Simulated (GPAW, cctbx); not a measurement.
## How far are the atoms of ScAl3 from free atoms?

Aim: compute the bonding part of the density of ScAl3, find which reflections carry it, and see how it biases an ordinary refinement.

The structure was built from the Cu3Au structure type, with a starting volume within about 10 % of a database entry's, and then relaxed; it need not be the stable form. All numbers below are calculated.

### 1. Find the equilibrium geometry

The density hangs on the geometry, so cell and atoms are relaxed first, with the symmetry held. The cutoff is set higher than for the density because stress converges slowly with plane waves.

Settings: GPAW 26.7.0, PBE, 570 eV, 5×5×5 k-points, Fermi–Dirac width 0.1 eV, BFGS to 0.03 eV/Å.

```text
cell
1.0
     4.141773404    0.000000000    0.000000000
     0.000000000    4.141773404    0.000000000
     0.000000000    0.000000000    4.141773404
Sc Al
1 3
Direct
0.000000000 0.000000000 0.000000000
0.000000000 0.500000000 0.500000000
0.500000000 0.000000000 0.500000000
0.500000000 0.500000000 0.000000000
```

```console
$ OMP_NUM_THREADS=1 mpirun -n 4 gpaw python run.py > gpaw.log
```

```text
BFGS:    0      -17.727356        0.243144
BFGS:    1      -17.729752        0.219955
BFGS:    2      -17.740252        0.006482
cell  4.1042 4.1042 4.1042  90.00 90.00 90.00
volume 69.135 A^3, largest force 0.000 eV/A, largest stress 0.06 GPa
```

After 2 steps the volume has changed by -2.7 % and the energy by -0.013 eV; the largest stress left is 0.06 GPa. It took 17 s on 4 cores of Arm Neoverse N1 (shared host), peak memory 0.69 GiB.

Relaxed structure: Pm-3m (no. 221), a = 4.1042 Å, b = 4.1042 Å, c = 4.1042 Å, α = 90.00°, β = 90.00°, γ = 90.00°.

| atom | mult. | x | y | z |
| --- | --- | --- | --- | --- |
| Sc1 | 1 | 0 | 0 | 0 |
| Al1 | 3 | 0 | 1/2 | 1/2 |

### 2. Density and charge transfer

X-rays see the whole electron density, so the PAW density is rebuilt with its core regions. Subtracting spherical free atoms from the same code cancels the cores and leaves the deformation density Δρ, the part due to bonding.

Settings: PBE, 450 eV, 6×6×6 k-points, Fermi–Dirac width 0.1 eV; primitive cell of 4 atoms.

```console
$ OMP_NUM_THREADS=1 mpirun -n 4 gpaw python run.py > gpaw.log
```

```text
|iter:   1|       0s |  -17.730354 | +0.46 |       |
|iter:   2|       0s |  -17.737157 | -0.64 | -1.16 |
|iter:   3|       1s |  -17.752849 | -1.15 | -1.19 |
...
|iter:   9|       3s |  -17.691742c| -6.18 | -4.38c|
|iter:  10|       4s |  -17.691742c| -7.26 | -5.07c|
|iter:  11|       4s |  -17.691742c| -7.76c| -5.54c|
```

```text
grid (42, 42, 42)  electrons 60.000  moved by bonding 0.614 e
deformation density beyond 0.5 A of the nuclei: max 0.066, min -0.064 e/A^3
atom        x       y       z   Voronoi charge  moment
Sc1    0.0000  0.0000  0.0000      0.010       0.00
Al2    0.0000  0.5000  0.5000     -0.003       0.00
Al3    0.5000  0.0000  0.5000     -0.003       0.00
Al4    0.5000  0.5000  0.0000     -0.003       0.00
mean inner potential of superposed free atoms 18.282 V
total magnetic moment 0.000 muB
```

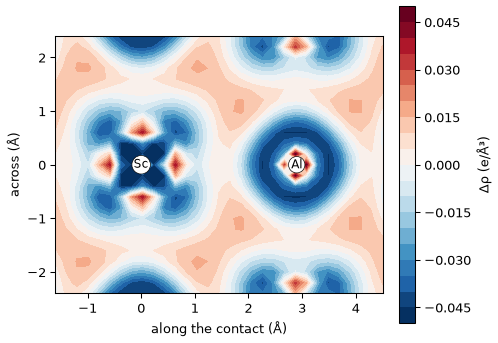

Deformation density in a plane through the shortest contact of the Sc atom at the origin; red gains electrons, blue loses them.

Hardly any net charge crosses the Voronoi midplanes, which need not mean no transfer: free-atom tails already reach into the neighbours' cells. Along the shortest contact from the Sc atom at the map's origin, Sc–Al at 2.90 Å, Δρ is 0.00 e/Å³ at the midpoint and highest, +0.04, 0.66 Å from Sc (points within 0.5 Å of a nucleus left out): little piles up between the atoms, as is usual in a metallic crystal, which this run finds. At the midpoints of other shortest contacts it is +0.02 (Al–Al, 2.90 Å) e/Å³. Point values carry grid noise of about 0.01 e/Å³. The run needed 11 iterations, 11 s.

### 3. From the density to structure factors

The Fourier components of Δρ, added to those of the free atoms, give the static X-ray structure factors; the Mott–Bethe relation turns them into the Fourier components V of the potential that fast electrons feel.

```text
static structure factors of the conventional cell: F in electrons, V (Mott-Bethe) in volts
   h  k  l      d  |F| table  |F| free   |F| DFT   change   |V| free  |V| DFT  change %
   0  1  0  4.1042     6.891     6.882     6.996    0.113     1.248    1.122    -10.1
   0  1  1  2.9021     6.329     6.285     6.248   -0.037     0.958    0.978      2.1
   1  1  1  2.3696    41.795    41.775    41.520   -0.254     6.785    6.879      1.4
   0  2  0  2.0521    39.537    39.497    39.169   -0.328     5.724    5.816      1.6
   0  2  1  1.8355     4.941     4.944     5.023    0.079     0.683    0.665     -2.6
   1  2  1  1.6755     4.575     4.591     4.651    0.060     0.635    0.623     -1.8
   0  2  2  1.4511    33.493    33.436    33.510    0.074     3.708    3.698     -0.3
   1  2  2  1.3681     3.767     3.805     3.772   -0.033     0.520    0.525      0.8
   0  3  0  1.3681     3.767     3.805     3.740   -0.065     0.520    0.529      1.6
   0  3  1  1.2979     3.581     3.623     3.566   -0.057     0.489    0.495      1.3
   1  3  1  1.2375    30.318    30.269    30.320    0.051     3.018    3.013     -0.2
   2  2  2  1.1848    29.409    29.363    29.455    0.091     2.851    2.843     -0.3
   0  3  2  1.1383     3.203     3.249     3.211   -0.038     0.408    0.411      0.8
   1  3  2  1.0969     3.125     3.169     3.137   -0.032     0.385    0.388      0.7
```

The largest X-ray change is -0.33 e on 020, 0.8 % of |F|. For electrons V goes as (Z − F)/g², so a change of F counts against Z − F, which is small at low angle and wherever the atoms' terms cancel: |V| of 010 moves by -10.1 % (1.25 to 1.12 V) against +1.6 % in |F|. The tabulated Hartree–Fock atoms differ from the free DFT atoms by up to 0.06 e, so the choice of reference atom matters too.

### 4. The functional ladder

The same geometry is run with other functionals, to see whether the bonding signal is larger than the spread between approximations. Free atoms are LDA for LDA and PBE otherwise; meta-GGAs and hybrids keep PBE cores. Any other changed setting is in the row's label.

| run | ΔF 020 (e) | ΔF 111 (e) | ΔF 010 (e) | q(Al) (e) | moved (e) | time |
| --- | --- | --- | --- | --- | --- | --- |
| PBE | -0.328 | -0.254 | +0.113 | -0.003 | 0.614 | 11 s |
| LDA | -0.321 | -0.236 | +0.116 | -0.002 | 0.594 | 12 s |
| SCAN | -0.362 | -0.290 | +0.095 | -0.012 | 0.660 | 30 s |

At the base's settings ΔF(020) spans -0.362 to -0.321 e, a spread of 12 % of the PBE value; over the three listed reflections the spread is at most 21 %, so sign and size hold across the functionals. Times are from shared hosts.

### 5. Refining ordinary atoms against data with bonding

Routine crystallography fits spherical atoms. To see the bias, intensities are simulated from tabulated atoms plus the DFT change ΔF, so that bonding alone can misfit (4552 reflections of the full sphere, merged to the counts below, to 0.4 Å, 0.5 % proportional noise plus counting noise, assumed isotropic U as listed, Δρ smeared by the mean U) and refined with cctbx over different ranges.

```
                    range  data      R1  GooF  U Sc1 (true 0.008)  U Al1 (true 0.0092)  largest shift (Å)  Δρ max, min (e/Å³)
                 all data   152  0.0042  1.35              0.0080               0.0091             0.0000         0.09, -0.09
 low resolution, d > 0.84    23  0.0040  2.46              0.0080               0.0090             0.0000         0.03, -0.06
     high order, d < 0.75   120  0.0040  0.99              0.0080               0.0092             0.0000         0.07, -0.06
occupancies free, d > 0.7    38  0.0038  2.01              0.0080               0.0089             0.0000         0.05, -0.08
```

With all data GooF is 1.35, so the misfit of spherical atoms stands above the noise; the top residual peak lies 1.46 Å from Al and 1.46 Å from Al, between them. No U is off by more than 3 s.u. at low resolution. Symmetry fixes every coordinate, so the shifts are zero by construction. With Sc1 held at 1 and the scale free, the other occupancies refine to Al1 0.997(0.002), within three s.u. of full.

### 6. Answer

Bonding moves 0.61 e in the primitive cell of ScAl3 and changes the structure factors of the conventional cell in the table above by at most 0.33 e (020, 0.8 %), and among reflections above 2 % of the strongest by up to 1.7 % (030). The shortest bond, Sc–Al, has Δρ = 0.00 e/Å³ at its midpoint, with no localised bond charge. At the base's settings ΔF(020) spans -0.362 to -0.321 e, a spread of 12 % of the PBE value; over the three listed reflections the spread is at most 21 %, so sign and size hold across the functionals. With all data GooF is 1.35, so the misfit of spherical atoms stands above the noise. Limits: static density, frozen cores, no spin–orbit coupling.

[Outputs are excerpts: Python notices, other lines and further rows are left out; steps that failed or that the build refused (PBEsol, TPSS) are not shown.]

[Logs are printed without paths, hosts, clocks, repeated set-up lines and the standing remarks that a program may print on its own settings, such as how far it seeks lower states.]
